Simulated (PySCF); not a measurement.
**Run report: C3H5Cl, NMR shielding calculation**

System: C3H5Cl.
Method: GIAO HSE06/pcSseg-1 NMR shielding, non-relativistic, gas phase (PySCF 2.14.0).

The geometry comes from this level: GFN2-xTB. It belongs to a series of runs on one base structure; here: HSE06/pcSseg-1; grid level 1; aux def2-universal-jkfit. Figures and captions count atoms from 1; the log counts them from 0 in places.

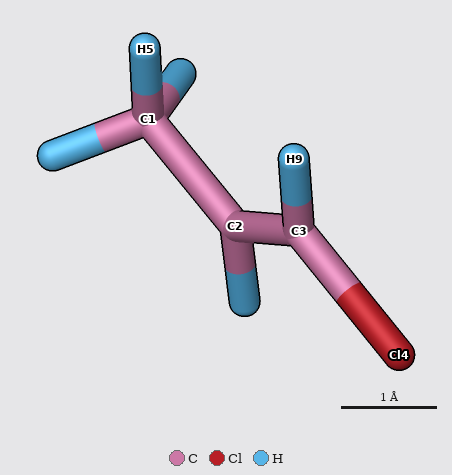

**Figure 1.** The structure as given in the input (stick view, seen at a tilt; atoms are numbered from 1 in the order of the input).

Input
```
{"job": {"kind": "nmr", "xc": "HSE06", "basis": "pcSseg-1", "pop": false, "scf": {"aux": "def2-universal-jkfit"}, "grid": 1}, "charge": 0, "multiplicity": 1}
C     -1.197814     0.030219     0.007586
C      0.211846    -0.454086     0.050502
C      1.259006     0.343336    -0.059015
Cl     2.882076    -0.233808    -0.007470
H     -1.238280     1.108725    -0.119187
H     -1.711882    -0.238127     0.929791
H     -1.728790    -0.443892    -0.817071
H      0.350478    -1.518472     0.178102
H      1.186921     1.412099    -0.188416
```

The first line tells a small driver script what to run in PySCF; the rest is the geometry in Å.

Hardware: 1 CPU thread, shared host.

Launch command:
```bash
OMP_NUM_THREADS=1 python <driver script> task.json out
```

The program's output
```
final grid: 34216 points
cycle   1  E = -577.1772262441  dE =  3.468e-01  |g| = 3.017e-01  |ddm| = 2.633e+00
cycle   2  E = -577.1659133216  dE =  1.131e-02  |g| = 3.691e-01  |ddm| = 5.396e-01
cycle   3  E = -577.1992317584  dE = -3.332e-02  |g| = 9.561e-02  |ddm| = 3.466e-01
cycle   4  E = -577.2016264183  dE = -2.395e-03  |g| = 2.225e-02  |ddm| = 1.033e-01
cycle   5  E = -577.2017341653  dE = -1.077e-04  |g| = 6.607e-03  |ddm| = 2.168e-02
cycle   6  E = -577.2017448589  dE = -1.069e-05  |g| = 1.600e-03  |ddm| = 9.385e-03
cycle   7  E = -577.2017453164  dE = -4.575e-07  |g| = 5.383e-04  |ddm| = 1.919e-03
cycle   8  E = -577.2017453878  dE = -7.138e-08  |g| = 7.610e-05  |ddm| = 5.040e-04
cycle   9  E = -577.2017453893  dE = -1.496e-09  |g| = 1.462e-05  |ddm| = 9.954e-05
cycle  10  E = -577.2017453893  dE = -4.650e-11  |g| = 2.563e-06  |ddm| = 1.677e-05
converged SCF energy = -577.2017453893

GIAO shielding tensors (ppm)
atom      isotropic    diamagn.    paramagn.     s11        s22        s33       span
  0 C      166.279     247.349     -81.070    151.881    161.781    185.175     33.295
  1 C       48.455     254.859    -206.404    -64.420     62.027    147.759    212.179
  2 C       55.722     252.999    -197.277    -43.354     94.227    116.294    159.648
  3 Cl     747.688    1145.629    -397.941    544.833    698.233    999.999    455.165
  4 H       29.955      30.231      -0.276     26.348     29.353     34.164      7.816
  5 H       29.777      28.864       0.913     25.820     27.543     35.966     10.146
  6 H       29.775      28.860       0.915     25.815     27.543     35.968     10.153
  7 H       25.619      30.901      -5.282     23.392     23.742     29.724      6.331
  8 H       25.666      30.430      -4.765     21.669     26.315     29.012      7.343
```

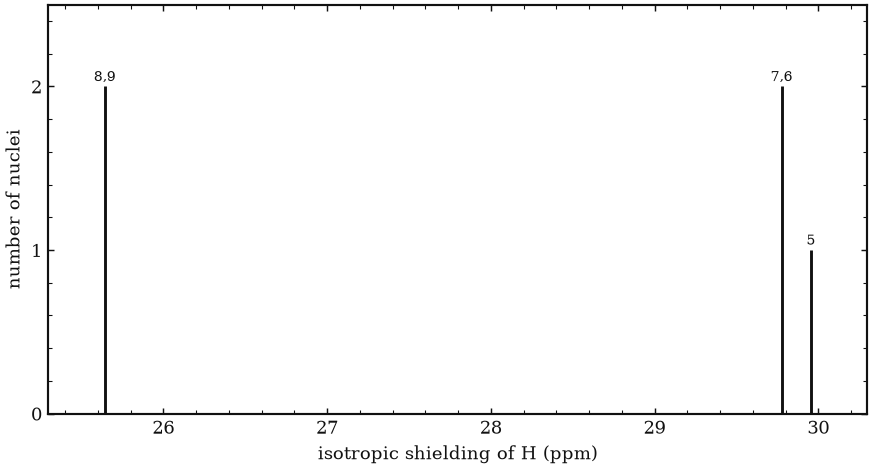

**Figure 2.** Isotropic shieldings of the hydrogen nuclei in this fixed geometry, labelled by atom number; shielding grows to the right, so chemical shift grows to the left. The least shielded is H8 (25.6 ppm), the most shielded H5 (30.0 ppm).

Results in brief

```tsv
quantity	value
outcome	converged
total energy	−577.201745 hartree
HOMO	−6.77 eV
LUMO	−0.26 eV
dipole moment	2.02 D
isotropic shielding, C	48.5 to 166.3 ppm
isotropic shielding, Cl	747.7 ppm
isotropic shielding, H	25.6 to 30.0 ppm
wall time	6 s
peak memory	0.42 GiB
```

Remarks

Settings chosen away from the usual ones: HSE06/pcSseg-1; grid level 1; aux def2-universal-jkfit.

Hardware used: one thread of Arm Neoverse V1. The machine was shared with other jobs.
